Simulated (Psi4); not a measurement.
**Single-point calculation of BH3S2**

The run: single-point calculation of BH3S2, SMILES SBS. Method and program: B3LYP/6-31G*, RKS (Psi4 1.11).

The geometry comes from this level: PBE0-D4/def2-TZVP.

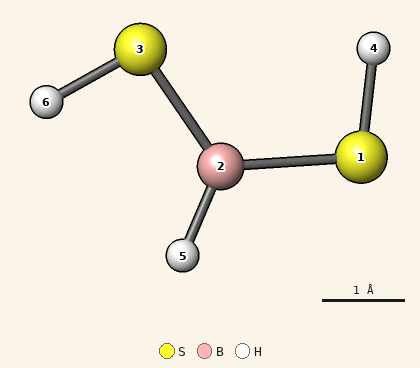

*The structure as given in the input (ball-and-stick view, seen at a tilt; atoms are numbered from 1 in the order of the input).*

Bond lengths as drawn: B–H 1.19 Å, B–S 1.78 to 1.79 Å and H–S 1.34 to 1.35 Å.

### Key numbers

```csv
quantity,value
outcome,converged
total energy,−823.086570 hartree
basis functions,59
HOMO,−7.23 eV
LUMO,−0.84 eV
dipole moment,0.93 D
hardware,"1 thread of Intel Xeon (Granite Rapids), 128 GiB of memory available, shared host"
wall time,6.3 s
peak memory,0.73 GiB
```

### The input (job.json)
```
{
 "schema_name": "qcschema_input",
 "schema_version": 1,
 "molecule": {
  "schema_name": "qcschema_molecule",
  "schema_version": 2,
  "symbols": ["S", "B", "S", "H", "H", "H"],
  "geometry": [-1.54938645, -1.14366225, -2.86576967, 0.17272097, -0.85717977, 0.01681856, 0.62946777, 2.10666668, 1.56809474, -2.16487025, 1.30032055, -3.20232989, 1.01194834, -2.76315754, 0.8645497, 1.97967709, 1.23606986, 3.53152018],
  "molecular_charge": 0,
  "molecular_multiplicity": 1,
  "fix_symmetry": "c1"
 },
 "driver": "energy",
 "model": {
  "method": "b3lyp",
  "basis": "6-31G*"
 },
 "keywords": {
  "puream": false,
  "e_convergence": 1e-09,
  "d_convergence": 1e-08,
  "scf_type": "pk",
  "dft_radial_points": 99,
  "dft_spherical_points": 590,
  "scf_properties": ["QUADRUPOLE", "MULLIKEN_CHARGES", "WIBERG_LOWDIN_INDICES"]
 }
}
```

Launch command:
```bash
psi4 --qcschema job.json -n 1 --memory 1600MB
```

### Output
```
Psi4 1.11 release

   => Loading Basis Set <=

    Name: 6-31G*
    Role: ORBITAL
    Keyword: BASIS

         ---------------------------------------------------------
                                   SCF
                              RKS Reference
                        1 Threads,   1525 MiB Core
         ---------------------------------------------------------

  ==> Geometry <==

    Molecular point group: c1
    Full point group: C1

    Geometry (in Bohr), charge = 0, multiplicity = 1:

       Center              X                  Y                   Z               Mass
    ------------   -----------------  -----------------  -----------------  -----------------
         S           -1.207273141535    -1.414559715439    -2.351500677665    31.972071174400
         B            0.514834278465    -1.128077235439     0.531087552335    11.009305360000
         S            0.971581078465     1.835769214561     2.082363732335    31.972071174400
         H           -1.822756941535     1.029423084561    -2.688060897665     1.007825032230
         H            1.354061648465    -3.034055005439     1.378818692335     1.007825032230
         H            2.321790398465     0.965172394561     4.045789172335     1.007825032230

  Running in c1 symmetry.

  Rotational constants: A =      1.25676  B =      0.10314  C =      0.09532 [cm^-1]
  Rotational constants: A =  37676.83688  B =   3092.03649  C =   2857.52696 [MHz]
  Nuclear repulsion =  119.768715328681608

  Charge       = 0
  Multiplicity = 1
  Electrons    = 40
  Nalpha       = 20
  Nbeta        = 20

  ==> Algorithm <==

  SCF Algorithm Type is PK.
  DIIS enabled.
  MOM disabled.
  Fractional occupation disabled.
  Guess Type is SAD.
  Energy threshold   = 1.00e-09
  Density threshold  = 1.00e-08
  Integral threshold = 1.00e-12

  ==> Primary Basis <==

  Basis Set: 6-31G*
    Blend: 6-31G*
    Number of shells: 28
    Number of basis functions: 59
    Number of Cartesian functions: 59
    Spherical Harmonics?: false
    Max angular momentum: 2

  ==> DFT Potential <==

   => LibXC <=

    Version 7.1.2

   => Composite Functional: B3LYP <=

    B3LYP Hyb-GGA Exchange-Correlation Functional

    Deriv               =              1
    GGA                 =           TRUE
    Meta                =          FALSE

    Exchange Hybrid     =           TRUE
    MP2 Hybrid          =          FALSE

   => Exchange Functionals <=

    0.0800   Slater exchange
    0.7200         Becke 88

   => Exact (HF) Exchange <=

    0.2000               HF

   => Correlation Functionals <=

    0.1900   Vosko, Wilk & Nusair (VWN5_RPA)
    0.8100   Lee, Yang & Parr

   => LibXC Density Thresholds  <==

    XC_HYB_GGA_XC_B3LYP:  1.00E-15

   => Molecular Quadrature <=

    Radial Scheme          =       TREUTLER
    Pruning Scheme         =           NONE
    Nuclear Scheme         =       TREUTLER

    Blocking Scheme        =         OCTREE
    BS radius alpha        =              1
    Pruning alpha          =              1
    Radial Points          =             99
    Spherical Points       =            590
    Total Points           =         328692
    Total Blocks           =           2419
    Max Points             =            256
    Max Functions          =             58
    Weights Tolerance      =       1.00E-15

  ==> Integral Setup <==

  Using in-core PK algorithm.
   Calculation information:
      Number of atoms:                   6
      Number of AO shells:              28
      Number of primitives:             81
      Number of atomic orbitals:        59
      Number of basis functions:        59

      Integral cutoff                 1.00e-12
      Number of threads:                 1

  Performing in-core PK
  Using 3134670 doubles for integral storage.
  We computed 76880 shell quartets total.
  Whereas there are 82621 unique shell quartets.

  ==> DiskJK: Disk-Based J/K Matrices <==

    J tasked:                  Yes
    K tasked:                  Yes
    wK tasked:                  No
    Memory [MiB]:              664
    Schwarz Cutoff:          1E-12

  Cached 100.0% of DFT collocation blocks in 0.469 [GiB].

  Minimum eigenvalue in the overlap matrix is 7.7199586771E-03.
  Reciprocal condition number of the overlap matrix is 1.2962309760E-03.
    Using symmetric orthogonalization.

  ==> Pre-Iterations <==

  SCF Guess: Superposition of Atomic Densities via on-the-fly atomic UHF (no occupation information).

   -------------------------
    Irrep   Nso     Nmo
   -------------------------
     A         59      59
   -------------------------
    Total      59      59
   -------------------------

  ==> Iterations <==

                        Total Energy        Delta E     RMS |[F,P]|

   @RKS iter SAD:  -822.84690433239120   -8.22847e+02   0.00000e+00
   @RKS iter   1:  -822.99709862152656   -1.50194e-01   6.07908e-03 DIIS/ADIIS
   @RKS iter   2:  -823.00606351468673   -8.96489e-03   5.81497e-03 DIIS/ADIIS
   @RKS iter   3:  -823.08468048214843   -7.86170e-02   9.30050e-04 DIIS/ADIIS
   @RKS iter   4:  -823.08646891338833   -1.78843e-03   2.10046e-04 DIIS/ADIIS
   @RKS iter   5:  -823.08656626372397   -9.73503e-05   4.19059e-05 DIIS
   @RKS iter   6:  -823.08657029504434   -4.03132e-06   8.82870e-06 DIIS
   @RKS iter   7:  -823.08657047783663   -1.82792e-07   1.81651e-06 DIIS
   @RKS iter   8:  -823.08657048517023   -7.33360e-09   6.70063e-07 DIIS
   @RKS iter   9:  -823.08657048620671   -1.03648e-09   1.89583e-07 DIIS
   @RKS iter  10:  -823.08657048629141   -8.46967e-11   3.27124e-08 DIIS
   @RKS iter  11:  -823.08657048629357   -2.16005e-12   3.41335e-09 DIIS
  Energy and wave function converged.

  ==> Post-Iterations <==

   Electrons on quadrature grid:
      Ntotal   =   40.0000000607 ; deviation = 6.070e-08

    Orbital Energies [Eh]
    ---------------------

    Doubly Occupied:

       1A    -88.889789     2A    -88.887599     3A     -7.956115
       4A     -7.953781     5A     -6.799467     6A     -5.920133
       7A     -5.917835     8A     -5.915594     9A     -5.913194
      10A     -5.912842    11A     -5.910525    12A     -0.775211
      13A     -0.739470    14A     -0.506287    15A     -0.456573
      16A     -0.403319    17A     -0.342444    18A     -0.330340
      19A     -0.318558    20A     -0.265719

    Virtual:

      21A     -0.030823    22A      0.009511    23A      0.036072
      24A      0.097726    25A      0.119454    26A      0.171736
      27A      0.286999    28A      0.321859    29A      0.337235
      30A      0.341320    31A      0.347982    32A      0.369460
      33A      0.385528    34A      0.386891    35A      0.422420
      36A      0.478420    37A      0.556910    38A      0.672536
      39A      0.681524    40A      0.733825    41A      0.736942
      42A      0.753084    43A      0.763686    44A      0.804722
      45A      0.830812    46A      0.876249    47A      0.962162
      48A      1.010807    49A      1.023931    50A      1.139585
      51A      1.147423    52A      1.346444    53A      1.467556
      54A      1.690619    55A      1.804419    56A      1.863129
      57A      3.423583    58A      3.915057    59A      3.919384

    Final Occupation by Irrep:
              A
    DOCC [    20 ]
    NA   [    20 ]
    NB   [    20 ]

  @RKS Final Energy:  -823.08657048629357

   => Energetics <=

    Nuclear Repulsion Energy =            119.7687153286816084
    One-Electron Energy =               -1373.0255298742717969
    Two-Electron Energy =                 475.7604361033002647
    DFT Exchange-Correlation Energy =     -45.5901920440036292
    Empirical Dispersion Energy =           0.0000000000000000
    VV10 Nonlocal Energy =                  0.0000000000000000
    Total Energy =                       -823.0865704862936809

Computation Completed

Properties will be evaluated at   0.000000,   0.000000,   0.000000 [a0]

Properties computed using the SCF density matrix

 Multipole Moments:

 ------------------------------------------------------------------------------------
     Multipole            Electronic (a.u.)      Nuclear  (a.u.)        Total (a.u.)
 ------------------------------------------------------------------------------------

 L = 1.  Multiply by 2.5417464519 to convert [e a0] to [Debye]
 Dipole X            :         -0.4996882            0.6561935            0.1565053
 Dipole Y            :          0.0874341            0.0595063            0.1469404
 Dipole Z            :         -0.7906405            1.0857936            0.2951531
 Magnitude           :                                                    0.3649668

 L = 2.  Multiply by 1.3450342976 to convert [e a0^2] to [Debye ang]
 Quadrupole XX       :        -75.1736240           50.2955598          -24.8780642
 Quadrupole XY       :        -50.2268090           49.2141156           -1.0126933
 Quadrupole XZ       :        -93.2379500           95.3206930            2.0827430
 Quadrupole YY       :       -129.4309341          103.4959954          -25.9349387
 Quadrupole YZ       :       -109.8867764          108.3440192           -1.5427572
 Quadrupole ZZ       :       -208.1106445          184.7581988          -23.3524457
 Traceless XX        :         62.3981102          -62.5543582           -0.1562480
 Traceless YY        :          8.1408001           -9.3539226           -1.2131225
 Traceless ZZ        :        -70.5389103           71.9082808            1.3693705

 ------------------------------------------------------------------------------------
  Mulliken Charges: (a.u.)
   Center  Symbol    Alpha    Beta     Spin     Total
       1     S     8.04849  8.04849  0.00000 -0.09698
       2     B     2.52928  2.52928  0.00000 -0.05856
       3     S     8.05655  8.05655  0.00000 -0.11310
       4     H     0.44683  0.44683  0.00000  0.10634
       5     H     0.47900  0.47900  0.00000  0.04201
       6     H     0.43985  0.43985  0.00000  0.12030

   Total alpha = 20.00000, Total beta = 20.00000, Total charge =  0.00000

  Wiberg Bond Indices using Orthogonal Lowdin Orbitals:

  Irrep: 1 Size: 6 x 6

                 1                   2                   3                   4                   5

    1     0.00000000000000     1.49828541009861     0.11387380082340     0.95844106264658     0.02470472795840
    2     1.49828541009861     0.00000000000000     1.47692874233148     0.01755074375792     0.93305299211424
    3     0.11387380082340     1.47692874233148     0.00000000000000     0.00955022845722     0.02862019801402
    4     0.95844106264658     0.01755074375792     0.00955022845722     0.00000000000000     0.01474159556780
    5     0.02470472795840     0.93305299211424     0.02862019801402     0.01474159556780     0.00000000000000
    6     0.01523636874987     0.02160434034875     0.95797398776452     0.00069207887040     0.00447716651112

                 6

    1     0.01523636874987
    2     0.02160434034875
    3     0.95797398776452
    4     0.00069207887040
    5     0.00447716651112
    6     0.00000000000000

  Atomic Valences:

 #  #
 Irrep: 1
      1:    2.610541370276865
      2:    3.947422228650990
      3:    2.586946957390639
      4:    1.000975709299926
      5:    1.005596680165581
      6:    0.999983942244668

	total time  =          6 seconds =       0.10 minutes

    Psi4 run time: 0:00:05.18
```

### File result.json
```
{
 "driver": "energy",
 "model": {
  "method": "b3lyp",
  "basis": "6-31G*"
 },
 "success": true,
 "return_result": -823.0865704862936,
 "properties": {
  "calcinfo_nbasis": 59,
  "calcinfo_nmo": 59,
  "calcinfo_nalpha": 20,
  "calcinfo_nbeta": 20,
  "calcinfo_natom": 6,
  "nuclear_repulsion_energy": 119.76871532868161,
  "return_energy": -823.0865704862936,
  "scf_one_electron_energy": -1373.0255298742718,
  "scf_two_electron_energy": 475.76043610330026,
  "scf_xc_energy": -45.59019204400363,
  "scf_dipole_moment": [0.1565052876268176, 0.14694037200025534, 0.29515310188442323],
  "scf_total_energy": -823.0865704862936,
  "scf_iterations": 11
 }
}
```

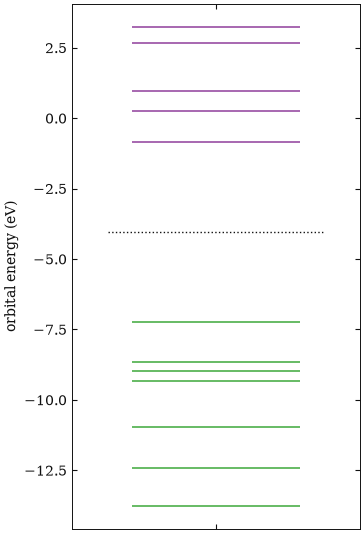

*Orbital energies near the frontier; the dotted line parts filled from empty levels, and levels within 0.02 eV of each other stand side by side.*

Highest filled −7.23 eV, lowest empty −0.84 eV, 6.39 eV apart.

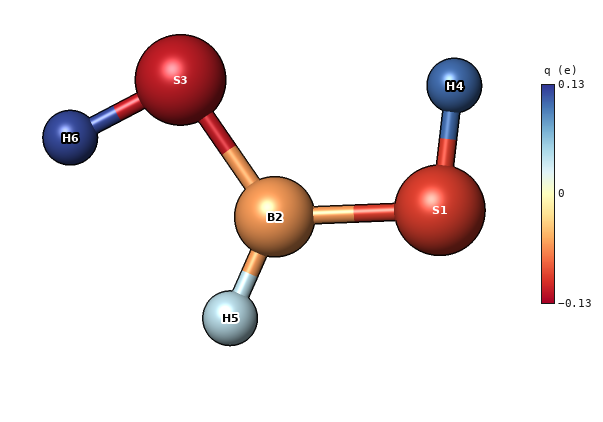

*Mulliken charges, as the colour of each atom (ball-and-stick view, seen at a tilt; atoms are numbered from 1 in the order of the input).*

By element: S −0.11 to −0.10, B −0.06 and H +0.04 to +0.12 e.
